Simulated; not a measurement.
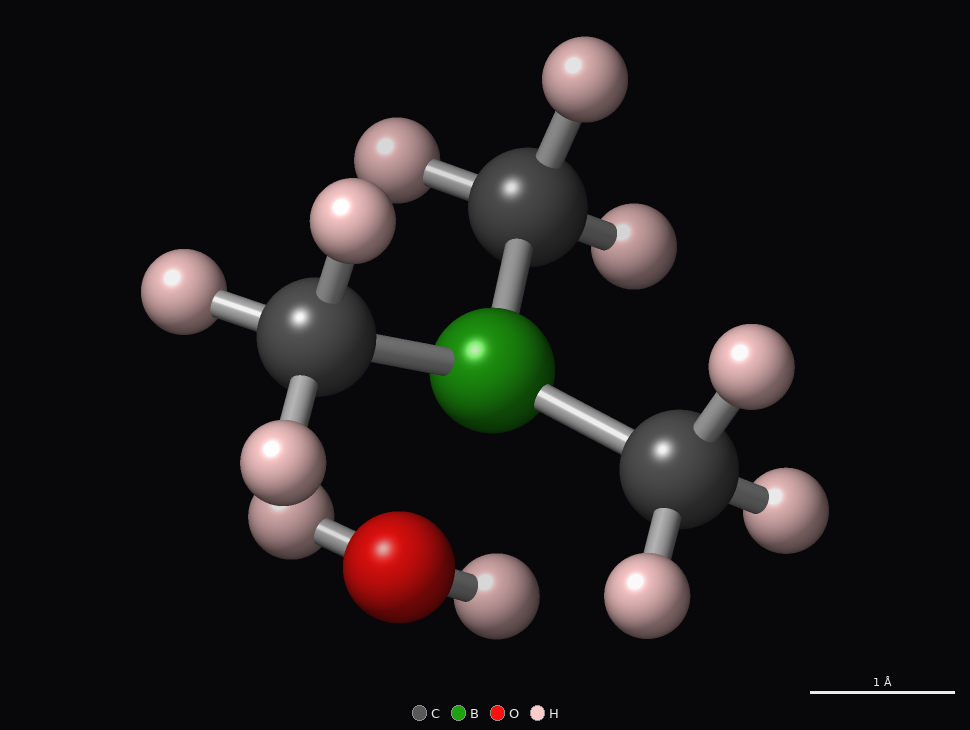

The picture shows the input geometry.

Input file:

```yaml
crystal:
  periodic: [false, false, false]
  atoms:
    - {symbol: C, position_ang: [-1.163014, 0.280974, -0.999889]}
    - {symbol: B, position_ang: [0.084903, -0.045316, -0.050055]}
    - {symbol: C, position_ang: [1.376009, 0.872292, -0.239343]}
    - {symbol: C, position_ang: [0.333947, -1.585537, 0.284837]}
    - {symbol: O, position_ang: [-0.510931, 0.549890, 1.572640]}
    - {symbol: H, position_ang: [-0.922284, -0.036582, -2.021075]}
    - {symbol: H, position_ang: [-1.403136, 1.349545, -1.068420]}
    - {symbol: H, position_ang: [-2.081658, -0.254319, -0.728748]}
    - {symbol: H, position_ang: [2.127416, 0.724573, 0.542471]}
    - {symbol: H, position_ang: [1.153582, 1.945177, -0.296249]}
    - {symbol: H, position_ang: [1.857108, 0.616229, -1.190342]}
    - {symbol: H, position_ang: [-0.574711, -2.131572, 0.568561]}
    - {symbol: H, position_ang: [1.080307, -1.740585, 1.070194]}
    - {symbol: H, position_ang: [0.714275, -2.086632, -0.612667]}
    - {symbol: H, position_ang: [-1.313965, 0.052272, 1.765944]}
    - {symbol: H, position_ang: [-0.780848, 1.466990, 1.446442]}
basis:
  gaussian: {orbitals: def2-SVP}
hamiltonian: {xc: {name: BLYP}, dispersion: d3bjatm}
md: {timestep: 1 fs, n_steps: 30, ensemble: nvt_langevin, temperature: 700, initial_velocities: maxwell_boltzmann, friction: 0.01, seed: 934}
```

Command:

```sh
dft run in.yaml --threads 4 --pin off --events-out ev --progress --plain --max-ram 10444MiB
```

Result (its end):

```
mean field -6005.84300312 eV, -220.7106594580 hartree, gradient 2.4e-5 eV, S^2 0.000000; 1 other end points of the search recorded, 0 dependent functions left out
the calculation of the forces begins
reference -6005.84334684 eV, -220.7106720897 hartree; 21, 21 occupied and 104, 104 virtual orbitals, 1409 factors
md step    30: t =    30.00 fs  T =   292.0 K  F+E_penalty+E_count = -6006.43770658 eV  E_kin = 0.603920 eV  (30 SCF iters, 3 dispersion substeps)
Total energy: -6006.43805031 eV, -220.7325270390 hartree
Atom 0 at    -1.293116     0.233629    -1.053678 Å, force     2.122737     2.545604    -0.657752 eV/Å
Atom 1 at     0.100081    -0.083587    -0.240905 Å, force    -0.195547    -0.427217     0.609493 eV/Å
Atom 2 at     1.366928     0.925320    -0.225793 Å, force     0.632366    -3.302294    -1.799172 eV/Å
Atom 3 at     0.468449    -1.581560     0.282056 Å, force    -0.869525    -0.780060    -0.370485 eV/Å
Atom 4 at    -0.674870     0.692860     1.716293 Å, force    -1.184976     0.406137     0.952918 eV/Å
Atom 5 at    -1.063196     0.110501    -2.181144 Å, force    -0.381178     0.311541     1.081873 eV/Å
Atom 6 at    -1.617835     1.351134    -0.850955 Å, force     0.631567    -1.428612    -0.673839 eV/Å
Atom 7 at    -2.171581    -0.316007    -0.833955 Å, force    -1.168227    -1.350020     0.447635 eV/Å
Atom 8 at     2.012190     0.868991     0.657197 Å, force     0.050554    -0.125494     0.396729 eV/Å
Atom 9 at     1.078909     1.913658    -0.413259 Å, force    -0.260855     2.261243    -0.636980 eV/Å
Atom 10 at     2.048582     0.480086    -1.119869 Å, force    -1.136291     1.150132     1.392992 eV/Å
Atom 11 at    -0.438529    -2.280987     0.471835 Å, force     0.964371     0.651629    -0.714019 eV/Å
Atom 12 at     0.903440    -1.519099     1.300071 Å, force     0.512304     0.078138    -0.113051 eV/Å
Atom 13 at     1.230398    -2.090602    -0.436581 Å, force    -0.975393     0.503917     0.995023 eV/Å
Atom 14 at    -1.241007     0.140100     2.329492 Å, force     0.615525     0.271452    -0.700325 eV/Å
Atom 15 at    -1.214770     1.535936     1.677206 Å, force     0.642569    -0.766095    -0.211038 eV/Å
Dipole moment:    -0.424812     0.204823     0.453292 e Å
```

Self-consistency was reached.

A run of the calculation behind this (16 atoms in its input) took 42 s of wall time on 4 threads of Arm Neoverse V1. The host was shared with other jobs. The program was a development build.
